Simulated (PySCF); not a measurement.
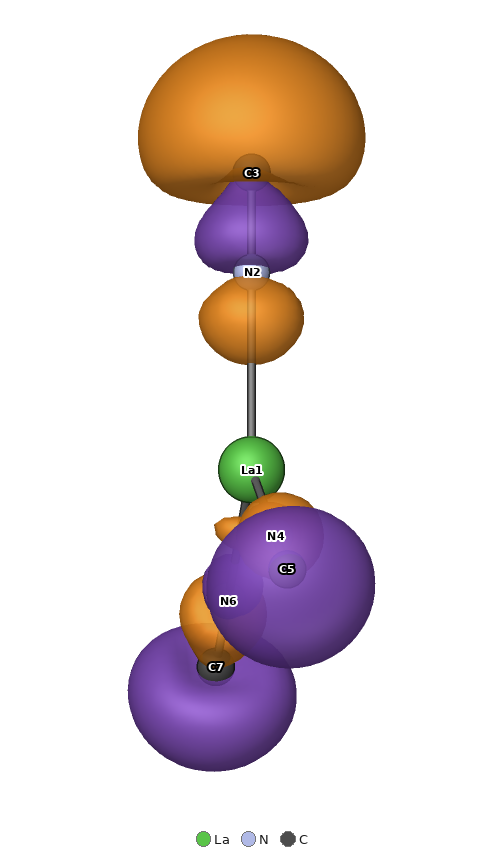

*C3LaN3 (La(NC)3). The HOMO at ±0.1 Å⁻³ᐟ² (orange and purple are the two phases), seen at an oblique angle.*

Core potentials replace the inner electrons of La.

All numbers below come from PySCF, RKS PBE0, La def2-SVP with ECP46, N def2-SVP, C def2-SVP; non-relativistic Hamiltonian with scalar-relativistic core potentials where named; density fitting.

```xyz
7

La    0.0000    0.0000    0.0000
N     2.3461    0.0000    0.0000
C     3.5323    0.0000    0.0000
N    -1.1730    2.0318    0.0000
C    -1.7661    3.0591    0.0000
N    -1.1731   -2.0318    0.0000
C    -1.7662   -3.0591    0.0000
```

Where does this orbital lie, and at what energy?

It lies mainly on C3 (about 55 %), C5 (about 15 %) and C7 (about 15 %); it is symmetric in the molecular plane (an in-plane orbital: σ, lone-pair or in-plane π type). It is one of a degenerate set, so its orientation is arbitrary. Its energy is −8.56 eV.

Timing: the PySCF run behind this (7 atoms in its input) took 74 s of wall time on 2 threads of Intel Xeon at 2.5 GHz (Skylake/Cascade Lake). The host was shared, so the time is rough.
